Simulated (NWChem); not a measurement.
# Run report: CN (charge −1), single-point calculation (part 1 of 2)

CN, charge −1, multiplicity 3, SMILES [C-]#N, computed with MP3/aug-cc-pVTZ, UHF (NWChem 7.3.0).

The run did not end well. The geometry is that of the parent species in another charge or spin state. The geometry comes from this level: PBE0-D4/def2-TZVPD.

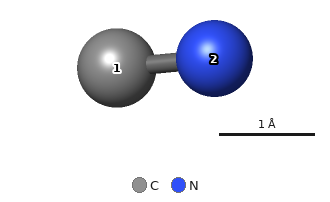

The structure as given in the input (ball-and-stick view, seen at a tilt; atoms are numbered from 1 in the order of the input). Bond lengths as drawn: C–N 1.17 Å.

## What the run reported

```csv
quantity,value
outcome,ended with an error
basis functions,92
hardware,"1 thread of Intel Xeon (Granite Rapids), 128 GiB of memory available, shared host"
wall time,45 s
peak memory,0.1 GiB
```

The run ended with an error. Notes on the run: createfile: failed ga_create size/nproc bytes.

## The input
```
start cn
title "CN"
memory 2200 mb
charge -1
geometry units angstroms noautosym nocenter noautoz
C        0.499700      -0.161700       0.257300
N       -0.499700       0.161700      -0.257300
end
basis "ao basis" spherical bse
* library aug-cc-pVTZ
end
scf
triplet
uhf
thresh 1e-08
maxiter 80
end
tce
scf
mbpt3
freeze core 2
maxiter 60
end
task tce energy
```

Command:
```bash
nwchem cn.nw > cn.out
```

## Log
```
Northwest Computational Chemistry Package (NWChem) 7.3.0
             --------------------------------------------------------

           Job information
           ---------------

    nwchem branch   = 7.3.0
    use scalapack   = T
    input           = cn.nw
    prefix          = cn.
    data base       = ./cn.db
    status          = startup
    nproc           =        1

           Memory information
           ------------------

    heap     =     72089600 doubles =      550.0 Mbytes
    stack    =     72089597 doubles =      550.0 Mbytes
    global   =    144179200 doubles =     1100.0 Mbytes (distinct from heap & stack)
    total    =    288358397 doubles =     2200.0 Mbytes
    verify   = yes
    hardfail = no

           Directory information
           ---------------------

  0 permanent = .
  0 scratch   = .

                                NWChem Input Module
                                -------------------

                                        CN
                                        --

 Scaling coordinates for geometry "geometry" by  1.889725989
 (inverse scale =  0.529177249)

                             Geometry "geometry" -> ""
                             -------------------------

 Output coordinates in angstroms (scale by  1.889725989 to convert to a.u.)

  No.       Tag          Charge          X              Y              Z
 ---- ---------------- ---------- -------------- -------------- --------------
    1 C                    6.0000     0.49970000    -0.16170000     0.25730000
    2 N                    7.0000    -0.49970000     0.16170000    -0.25730000

      Atomic Mass
      -----------

      C                 12.000000
      N                 14.003070

 Effective nuclear repulsion energy (a.u.)      19.0009576582

            Nuclear Dipole moment (a.u.)
            ----------------------------
        X                 Y               Z
 ---------------- ---------------- ----------------
    -0.9442960765     0.3055686924    -0.4862264969

            XYZ format geometry
            -------------------
     2
 geometry
 C                     0.49970000    -0.16170000     0.25730000
 N                    -0.49970000     0.16170000    -0.25730000

 ==============================================================================
                                internuclear distances
 ------------------------------------------------------------------------------
       center one      |      center two      | atomic units |  angstroms
 ------------------------------------------------------------------------------
    2 N                |   1 C                |     2.21041  |     1.16970
 ------------------------------------------------------------------------------
                         number of included internuclear distances:          1
 ==============================================================================

 Summary of "ao basis" -> "" (spherical)
 ------------------------------------------------------------------------------
       Tag                 Description            Shells   Functions and Types
 ---------------- ------------------------------  ------  ---------------------
 *                        aug-cc-pVTZ                 on all atoms

                      Basis "ao basis" -> "ao basis" (spherical)
                      -----
  [basis functions not shown]

 Summary of "ao basis" -> "ao basis" (spherical)
 ------------------------------------------------------------------------------
       Tag                 Description            Shells   Functions and Types
 ---------------- ------------------------------  ------  ---------------------
 C                        aug-cc-pVTZ               14       46   5s4p3d2f
 N                        aug-cc-pVTZ               14       46   5s4p3d2f

                                 NWChem SCF Module
                                 -----------------

                                        CN

  ao basis        = "ao basis"
  functions       =    92
  atoms           =     2
  alpha electrons =     8
  beta  electrons =     6
  charge          =  -1.00
  wavefunction    = UHF
  input vectors   = atomic
  output vectors  = ./cn.movecs
  use symmetry    = F
  symmetry adapt  = F

 Summary of "ao basis" -> "ao basis" (spherical)
 ------------------------------------------------------------------------------
       Tag                 Description            Shells   Functions and Types
 ---------------- ------------------------------  ------  ---------------------
 C                        aug-cc-pVTZ               14       46   5s4p3d2f
 N                        aug-cc-pVTZ               14       46   5s4p3d2f

 Forming initial guess at       0.1s

      Superposition of Atomic Density Guess
      -------------------------------------

 Sum of atomic energies:         -91.98083165

 Renormalizing density from      13.00 to     14

      Non-variational initial energy
      ------------------------------

 Total energy =     -96.748294
 1-e energy   =    -173.780202
 2-e energy   =      58.030951
 HOMO         =       0.130442
 LUMO         =       0.212825

 Starting SCF solution at       0.3s

 ----------------------------------------------
         Quadratically convergent UHF

 Convergence threshold     :          1.000E-08
 Maximum no. of iterations :           80
 Integral*density screening:          1.000E-10
 ----------------------------------------------

              iter       energy          gnorm     gmax       time
             ----- ------------------- --------- --------- --------
                 1      -91.7190181548  1.65D+00  4.13D-01      1.1
  Setting level-shift to   2.09 to force positive preconditioner
                 2      -92.0835552040  5.80D-01  1.78D-01      2.4
                 3      -92.1279986976  3.00D-01  8.18D-02      3.1
  ga_iter_lsolve: convergence stagnant ... aborting solve

 Disabled NR: increased maxiter to  90

                 4      -92.1384023765  1.21D-01  2.79D-02      6.6
                 5      -92.1415604882  7.83D-02  3.00D-02      7.1
                 6      -92.1471953648  1.15D-01  3.57D-02      8.8
                 7      -92.1522320601  1.29D-01  4.36D-02      9.9
                 8      -92.1555057942  9.14D-02  3.01D-02     10.4
                 9      -92.1601288635  9.23D-02  3.48D-02     11.5
                10      -92.1630680232  9.72D-02  3.08D-02     12.6
                11      -92.1655668867  4.39D-02  2.11D-02     13.7
                12      -92.1664155694  3.79D-02  9.28D-03     14.8
                13      -92.1670148023  4.35D-02  1.15D-02     15.9
                14      -92.1683944829  6.49D-02  1.47D-02     17.5
                15      -92.1696055009  6.91D-02  2.09D-02     18.6
                16      -92.1708088785  3.34D-02  1.06D-02     19.7
                17      -92.1710759274  2.00D-02  3.48D-03     20.8
                18      -92.1711403922  5.36D-03  1.45D-03     21.9
                19      -92.1711602803  6.29D-03  1.73D-03     23.0
                20      -92.1711758656  6.39D-03  1.35D-03     24.1
                21      -92.1711835129  2.47D-03  6.45D-04     24.7
                22      -92.1711846077  1.25D-03  2.48D-04     25.7
                23      -92.1711848669  5.26D-04  1.18D-04     26.8
                24      -92.1711849635  5.66D-04  1.09D-04     27.9
                25      -92.1711850181  3.62D-04  8.66D-05     29.0
                26      -92.1711850568  3.04D-04  5.36D-05     30.1
                27      -92.1711850659  5.40D-05  1.17D-05     31.2
                28      -92.1711850667  3.29D-05  6.26D-06     32.3
                29      -92.1711850671  3.69D-05  8.87D-06     33.4
                30      -92.1711850673  9.80D-06  2.31D-06     34.5
                31      -92.1711850673  2.43D-06  5.05D-07     35.6
                32      -92.1711850673  1.07D-06  2.88D-07     36.1
                33      -92.1711850673  5.63D-07  1.32D-07     36.6
                34      -92.1711850673  1.49D-07  3.58D-08     37.2
                35      -92.1711850673  1.58D-07  4.58D-08     38.3
                36      -92.1711850673  1.23D-07  2.38D-08     39.4
                37      -92.1711850673  9.37D-08  2.37D-08     40.5
                38      -92.1711850673  2.77D-08  8.57D-09     41.6
                39      -92.1711850673  1.59D-08  4.68D-09     42.2
                40      -92.1711850673  8.78D-09  1.98D-09     43.3

       Final UHF  results
       ------------------

         Total SCF energy =    -92.171185067293
      One electron energy =   -164.088696674622
      Two electron energy =     52.916553949150
 Nuclear repulsion energy =     19.000957658179

                       Sz =      1.0000
                 Sz(Sz+1) =      2.0000
                      S^2 =      2.3575

        Time for solution =     43.0s

          Final alpha eigenvalues
          -----------------------

              1
    1  -15.4399
    2  -11.1937
    3   -1.0843
    4   -0.5707
    5   -0.4103
    6   -0.3554
    7   -0.3554
    8    0.0611
    9    0.1764
   10    0.2036
   11    0.2036
   12    0.2558
   13    0.2558
   14    0.2719
   15    0.3502
   16    0.3502
   17    0.3846
   18    0.4462

          Final beta eigenvalues
          ----------------------

              1
    1  -15.4632
    2  -11.1359
    3   -1.0914
    4   -0.4660
    5   -0.3753
    6   -0.3753
    7    0.1460
    8    0.1874
    9    0.2277
   10    0.2277
   11    0.2726
   12    0.2726
   13    0.2770
   14    0.3027
   15    0.3861
   16    0.3861
   17    0.3925
   18    0.4640

                    UHF Final Alpha Molecular Orbital Analysis
                    ------------------------------------------

 Vector    2  Occ=1.000000D+00  E=-1.119367D+01
              MO Center=  5.0D-01, -1.6D-01,  2.6D-01, r^2= 2.7D-02
   Bfn.  Coefficient  Atom+Function         Bfn.  Coefficient  Atom+Function
  ----- ------------  ---------------      ----- ------------  ---------------
     1      0.978668  1 C  s

 Vector    3  Occ=1.000000D+00  E=-1.084347D+00
              MO Center= -4.4D-02,  1.4D-02, -2.3D-02, r^2= 5.4D-01
   Bfn.  Coefficient  Atom+Function         Bfn.  Coefficient  Atom+Function
  ----- ------------  ---------------      ----- ------------  ---------------
    49      0.385726  2 N  s                  3      0.374428  1 C  s

 Vector    4  Occ=1.000000D+00  E=-5.706629D-01
              MO Center=  5.2D-01, -1.7D-01,  2.7D-01, r^2= 1.2D+00
   Bfn.  Coefficient  Atom+Function         Bfn.  Coefficient  Atom+Function
  ----- ------------  ---------------      ----- ------------  ---------------
     3      0.444077  1 C  s                 49     -0.272117  2 N  s
     9      0.253483  1 C  px                 4      0.235923  1 C  s
     6      0.179565  1 C  px                50     -0.178818  2 N  s

 Vector    5  Occ=1.000000D+00  E=-4.102794D-01
              MO Center= -4.8D-01,  1.6D-01, -2.5D-01, r^2= 1.1D+00
   Bfn.  Coefficient  Atom+Function         Bfn.  Coefficient  Atom+Function
  ----- ------------  ---------------      ----- ------------  ---------------
    50      0.363431  2 N  s                 55     -0.278727  2 N  px
    52     -0.238603  2 N  px                 9      0.237243  1 C  px
    49      0.225702  2 N  s                  6      0.184030  1 C  px

 Vector    6  Occ=1.000000D+00  E=-3.554428D-01
              MO Center=  1.5D-01, -4.9D-02,  7.8D-02, r^2= 1.1D+00
   Bfn.  Coefficient  Atom+Function         Bfn.  Coefficient  Atom+Function
  ----- ------------  ---------------      ----- ------------  ---------------
    10      0.242816  1 C  py                11     -0.225220  1 C  pz
     9      0.194542  1 C  px                 7      0.174912  1 C  py
     8     -0.162237  1 C  pz

 Vector    7  Occ=1.000000D+00  E=-3.554428D-01
              MO Center=  1.5D-01, -4.9D-02,  7.8D-02, r^2= 1.1D+00
   Bfn.  Coefficient  Atom+Function         Bfn.  Coefficient  Atom+Function
  ----- ------------  ---------------      ----- ------------  ---------------
    10      0.278016  1 C  py                11      0.261250  1 C  pz
     7      0.200268  1 C  py                 8      0.188191  1 C  pz
    56      0.163687  2 N  py                57      0.153815  2 N  pz

 Vector    8  Occ=1.000000D+00  E= 6.113970D-02
              MO Center=  2.2D+00, -7.0D-01,  1.1D+00, r^2= 6.5D+00
   Bfn.  Coefficient  Atom+Function         Bfn.  Coefficient  Atom+Function
  ----- ------------  ---------------      ----- ------------  ---------------
     5      2.364868  1 C  s                 51     -1.466711  2 N  s
    61     -0.772381  2 N  px                15      0.736796  1 C  px
    12     -0.627966  1 C  px                50     -0.630721  2 N  s
    63     -0.397706  2 N  pz                 4      0.385356  1 C  s
    17      0.379383  1 C  pz                14     -0.323345  1 C  pz

 Vector    9  Occ=0.000000D+00  E= 1.763963D-01
              MO Center= -1.4D+00,  4.5D-01, -7.1D-01, r^2= 1.3D+01
   Bfn.  Coefficient  Atom+Function         Bfn.  Coefficient  Atom+Function
  ----- ------------  ---------------      ----- ------------  ---------------
    51      8.214702  2 N  s                  5     -6.946012  1 C  s
     4     -3.314905  1 C  s                 50      1.980596  2 N  s
    15      1.872008  1 C  px                61      1.589721  2 N  px
    12      1.448769  1 C  px                17      0.963914  1 C  pz
    58      0.951925  2 N  px                63      0.818561  2 N  pz

 Vector   10  Occ=0.000000D+00  E= 2.035640D-01
              MO Center=  1.2D+00, -3.8D-01,  6.0D-01, r^2= 1.2D+01
   Bfn.  Coefficient  Atom+Function         Bfn.  Coefficient  Atom+Function
  ----- ------------  ---------------      ----- ------------  ---------------
    16      1.633988  1 C  py                17      0.875213  1 C  pz
    62     -0.844639  2 N  py                63     -0.452414  2 N  pz
    13     -0.203078  1 C  py

 Vector   11  Occ=0.000000D+00  E= 2.035640D-01
              MO Center=  1.2D+00, -3.8D-01,  6.0D-01, r^2= 1.2D+01
   Bfn.  Coefficient  Atom+Function         Bfn.  Coefficient  Atom+Function
  ----- ------------  ---------------      ----- ------------  ---------------
    17      1.417681  1 C  pz                15     -0.960839  1 C  px
    63     -0.732825  2 N  pz                16     -0.713431  1 C  py
    61      0.496675  2 N  px                62      0.368786  2 N  py
    14     -0.176194  1 C  pz

 Vector   12  Occ=0.000000D+00  E= 2.558345D-01
              MO Center= -9.5D-01,  3.1D-01, -4.9D-01, r^2= 8.6D+00
   Bfn.  Coefficient  Atom+Function         Bfn.  Coefficient  Atom+Function
  ----- ------------  ---------------      ----- ------------  ---------------
    62      2.456578  2 N  py                13     -1.565945  1 C  py
    16     -1.277598  1 C  py                59      0.929834  2 N  py
    61      0.926911  2 N  px                12     -0.590859  1 C  px
    15     -0.482061  1 C  px                28      0.462381  1 C  d -2
    74      0.417935  2 N  d -2              32      0.369162  1 C  d  2

 Vector   13  Occ=0.000000D+00  E= 2.558345D-01
              MO Center= -9.5D-01,  3.1D-01, -4.9D-01, r^2= 8.6D+00
   Bfn.  Coefficient  Atom+Function         Bfn.  Coefficient  Atom+Function
  ----- ------------  ---------------      ----- ------------  ---------------
    63      2.355189  2 N  pz                14     -1.501314  1 C  pz
    17     -1.224868  1 C  pz                61     -1.009885  2 N  px
    60      0.891457  2 N  pz                12      0.643751  1 C  px
    62      0.626780  2 N  py                15      0.525213  1 C  px
    30      0.450339  1 C  d  0              76      0.407051  2 N  d  0
```
